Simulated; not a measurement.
## Geometry relaxation, with input and output: BN2H6Cl (part 2 of 2)

The same run, continued: BN2H6Cl; RKS PBE-D4/6-31G*. The input holds or restrains some coordinates. It belongs to a series of runs on one base structure; here: pulled along the bonds that form and break, towards end B.

Geometry of the input (Å):
```
B  0.0000  0.0000  0.0000
Cl 0.0000  0.0000  2.2100
N  1.3423  0.0000  -0.7750
H  1.8089  -0.9179  -1.0268
H  1.7937  0.9179  -1.0532
N  -1.3423  0.0000  -0.7750
H  -2.0112  -0.8164  -0.6764
H  -1.5914  0.8164  -1.4036
H  -0.1864  1.4017  0.4698
H  -0.1660  1.2482  1.3665
```

Trajectory as extended XYZ, continued
```
10
Properties=species:S:1:pos:R:3:forces:R:3 step=2 energy=-16265.13920
B    -0.0081    0.0828   -0.1469    0.1059   3.6014  -2.4952
Cl   -0.0032   -0.0040    2.3792   -0.2271   0.2779  -0.1120
N     1.3438    0.0017   -0.7750   -1.1451  -0.7450   1.0321
H     1.8038   -0.9049   -1.0241   -0.3598   1.2465  -0.0432
H     1.7949    0.9033   -1.0480   -0.0877  -1.2496   0.6850
N    -1.3491   -0.0075   -0.7785    0.1189  -1.7258   0.7836
H    -2.0077   -0.8069   -0.6770    0.4578   0.9357  -0.5427
H    -1.5930    0.8008   -1.3966   -0.0142  -1.1234   0.9372
H    -0.1776    1.3868    0.2743    0.8244  -0.1585   0.0848
H    -0.1560    1.1980    1.5290    0.3268  -1.0592  -0.3296
10
Properties=species:S:1:pos:R:3:forces:R:3 step=3 energy=-16265.99827
B    -0.0130    0.1918   -0.3083    0.2312   2.4210  -1.3354
Cl   -0.0088    0.0176    2.5103   -0.2214   1.0041  -0.4055
N     1.3390   -0.0055   -0.7696   -0.4867  -0.6115   0.4948
H     1.7969   -0.8944   -1.0274   -0.2417   0.6840  -0.2372
H     1.7974    0.8837   -1.0354    0.1729  -0.9389   0.6160
N    -1.3556   -0.0263   -0.7849   -0.2283  -1.1424   0.1068
H    -2.0027   -0.8067   -0.6858    0.1385   0.0827  -0.6033
H    -1.6026    0.7841   -1.3818   -0.5015  -0.7701   0.7592
H    -0.1541    1.3587    0.1118    0.8868   0.5538   0.1276
H    -0.1488    1.1468    1.7075    0.2503  -1.2826   0.4771
10
Properties=species:S:1:pos:R:3:forces:R:3 step=4 energy=-16266.76513
B    -0.0166    0.3288   -0.4462   -0.0938  -0.0063  -0.7124
Cl   -0.0178    0.0310    2.5944   -0.1252   0.5619  -0.1109
N     1.3338   -0.0220   -0.7556   -0.4984   0.0225   0.2491
H     1.7562   -0.9002   -1.0588   -0.2144   0.1670  -0.2250
H     1.8504    0.8345   -0.9786    0.4172  -0.5784   0.4232
N    -1.3656   -0.0614   -0.7980    0.7358   0.3321   0.0942
H    -1.9680   -0.8678   -0.7272    0.1476  -0.3049  -0.4270
H    -1.6949    0.7561   -1.3277   -0.8052  -0.5296   0.5289
H    -0.0712    1.4381    0.0051    0.3144   1.0214  -0.1038
H    -0.1586    1.1130    1.8291    0.1220  -0.6857   0.2836
10
Properties=species:S:1:pos:R:3:forces:R:3 step=5 energy=-16267.26666
B    -0.0202    0.4129   -0.4717   -0.1174  -0.4316  -0.8805
Cl   -0.0368    0.0393    2.5859   -0.1075   0.7196  -0.2665
N     1.3114   -0.0292   -0.7366   -0.1875   0.5465   0.1950
H     1.6686   -0.9161   -1.0920   -0.2112   0.1454  -0.0575
H     1.9446    0.7773   -0.8450    0.0661  -0.8099   0.3062
N    -1.3518   -0.0652   -0.7826    0.3276   0.8586   0.0434
H    -1.8589   -0.9525   -0.7849    0.4907   0.2163  -0.3214
H    -1.8379    0.7522   -1.1957   -0.3983  -0.9105   0.6340
H    -0.0312    1.5595   -0.0767    0.0392   0.4726  -0.1352
H    -0.1401    1.0718    1.7356    0.0984  -0.8070   0.4827
10
Properties=species:S:1:pos:R:3:forces:R:3 step=6 energy=-16267.56143
B    -0.0339    0.4673   -0.5169    0.9628   0.3577  -0.3008
Cl   -0.0511    0.0526    2.5376   -0.0754   0.7267  -0.2224
N     1.2629   -0.0289   -0.7229    1.1939   0.4617  -0.0421
H     1.5751   -0.9247   -1.0969   -0.1905   0.0969   0.0189
H     1.9974    0.7064   -0.7283   -0.4121  -0.9470   0.1843
N    -1.3011   -0.0418   -0.7613   -2.4404   0.1478  -0.5825
H    -1.7025   -0.9901   -0.8561    0.5783   0.6928  -0.2036
H    -1.9499    0.7386   -1.0400    0.3285  -1.3426   0.6759
H    -0.0302    1.6088   -0.1328   -0.0134   0.6221  -0.0389
H    -0.1192    1.0618    1.6541    0.0684  -0.8161   0.5111
10
Properties=species:S:1:pos:R:3:forces:R:3 step=7 energy=-16267.75260
B    -0.0783    0.5200   -0.5311    0.5262   0.0033  -0.4370
Cl    0.1474    0.0645    2.5167   -0.1506   0.7075  -0.1996
N     1.2156   -0.0197   -0.6515    1.0773   0.4155  -0.0689
H     1.5118   -0.9368   -0.9820   -0.2184   0.0512   0.0166
H     2.0002    0.6512   -0.5761   -0.4704  -0.6950   0.1110
N    -1.3326   -0.0301   -0.8246   -1.7763   0.2415  -0.4042
H    -1.6612   -0.9930   -1.0001    0.5166   0.6264  -0.0552
H    -2.0498    0.6985   -1.0372    0.4129  -1.0403   0.4632
H    -0.0948    1.6697   -0.1683   -0.0378   0.4675  -0.0013
H    -0.0106    1.0257    1.5905    0.1206  -0.7774   0.5753
10
Properties=species:S:1:pos:R:3:forces:R:3 step=8 energy=-16267.89245
B    -0.0592    0.5517   -0.5332   -0.1558  -0.5038  -0.8019
Cl    0.0837    0.1096    2.5129   -0.0771   0.6153  -0.1768
N     1.2316   -0.0136   -0.6894    0.6541   0.5140   0.0774
H     1.4842   -0.9450   -1.0153   -0.1746   0.0551   0.0578
H     2.0549    0.5872   -0.5077   -0.5906  -0.5942  -0.0799
N    -1.3352   -0.0254   -0.8141   -0.8223   0.5871  -0.0951
H    -1.5859   -0.9908   -1.0825    0.3390   0.6675   0.1146
H    -2.1363    0.6476   -0.8703    0.8026  -1.0355   0.1718
H    -0.0774    1.7076   -0.1960   -0.0290   0.3707   0.1673
H    -0.0131    1.0209    1.5320    0.0537  -0.6763   0.5648
10
Properties=species:S:1:pos:R:3:forces:R:3 step=9 energy=-16267.99559
B    -0.0440    0.6283   -0.5151   -0.0491  -0.5394  -0.9259
Cl    0.1148    0.1680    2.5297   -0.1687   0.4713  -0.1503
N     1.2015    0.0044   -0.7459    0.5646   0.1586   0.0768
H     1.3232   -0.9687   -1.0279   -0.0062   0.1564   0.0720
H     2.0754    0.4794   -0.5072   -0.2347  -0.2805  -0.0486
N    -1.2840   -0.0021   -0.7928   -0.4938   0.2832   0.0428
H    -1.3951   -0.9601   -1.1343    0.0196   0.2907   0.0843
H    -2.1491    0.5471   -0.7877    0.2525  -0.3848   0.0372
H    -0.0434    1.7787   -0.1762   -0.0694   0.3687   0.2526
H    -0.1516    0.9748    1.4938    0.1851  -0.5243   0.5592
10
Properties=species:S:1:pos:R:3:forces:R:3 step=10 energy=-16267.99969
B    -0.0265    0.6308   -0.5674   -0.1564   0.2904  -0.3266
Cl    0.0592    0.1562    2.4758   -0.1150   0.4302  -0.0969
N     1.2430    0.0355   -0.7683   -0.2118  -0.4532  -0.2588
H     1.3347   -0.9498   -1.0151    0.0594   0.0345   0.0545
H     2.1104    0.4272   -0.4199   -0.0293   0.1630   0.0038
N    -1.2935    0.0332   -0.7913    0.1871  -0.4288  -0.2599
H    -1.3973   -0.9193   -1.1392   -0.0432  -0.0002   0.0831
H    -2.1871    0.4864   -0.6294    0.1264   0.1466  -0.0121
H    -0.0524    1.7889   -0.2334    0.0488   0.2832   0.3058
H    -0.1427    0.9608    1.4245    0.1340  -0.4656   0.5071
10
Properties=species:S:1:pos:R:3:forces:R:3 step=11 energy=-16268.02512
B    -0.0282    0.6516   -0.5581   -0.0123  -0.2245  -0.6987
Cl    0.0108    0.1269    2.4771   -0.0850   0.4101  -0.1211
N     1.2273    0.0312   -0.7793    0.0143  -0.0057   0.0316
H     1.3342   -0.9612   -0.9775    0.0138   0.0000  -0.0083
H     2.0929    0.4711   -0.4816   -0.0082  -0.0151  -0.0047
N    -1.2802    0.0384   -0.8190    0.0363  -0.0038   0.0377
H    -1.3901   -0.9463   -1.0498   -0.0239   0.0013  -0.0217
H    -2.1611    0.5153   -0.6583   -0.0064  -0.0051   0.0171
H    -0.0305    1.8069   -0.2203   -0.0178   0.2921   0.2158
H    -0.1274    0.9159    1.4032    0.0892  -0.4495   0.5523
```

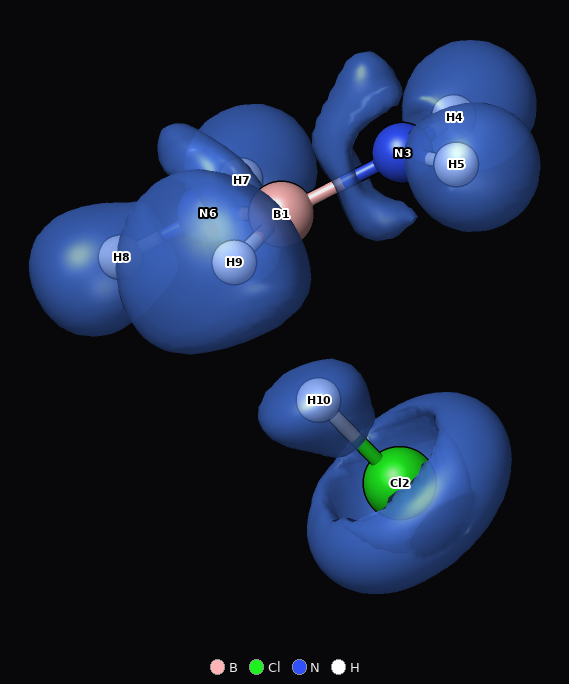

Figure 1. Isosurface of the electron localisation function at 0.85 (blue), seen at a tilt. Only the valence region is drawn (cores and ρ < 0.01 e/Å³ removed). Along the contacts the grid gives the following. B1···H10 (1.98 Å): the ELF is only about 0.30 between them; a non-bonded, intermolecular contact.

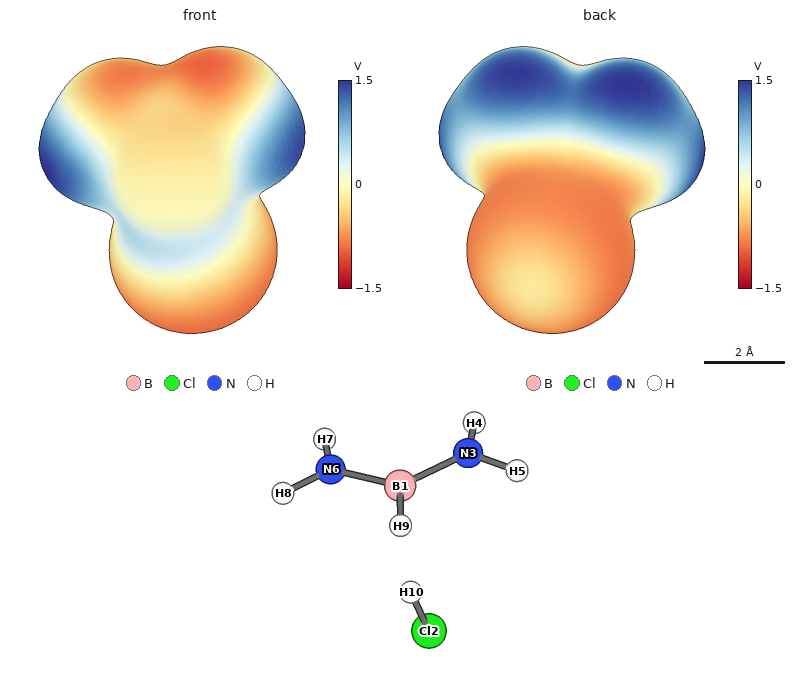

Figure 2. The electrostatic potential painted on the density surface at 0.001 e/bohr³, seen face on and from behind; red is negative and blue positive. The bare structure is drawn below in the same view.

Timing: the PBE-D4/6-31G* relaxation behind this (10 atoms in its input) took 29 s of wall time on one thread of Arm Neoverse V1, with a peak memory of 0.12 GiB. Command: `dft run input.yaml --threads 1 --pin off --max-ram 2048MiB --backend cpu --events-out ev --progress --plain --runs-dir out`. The host was shared, and the program was a development build.
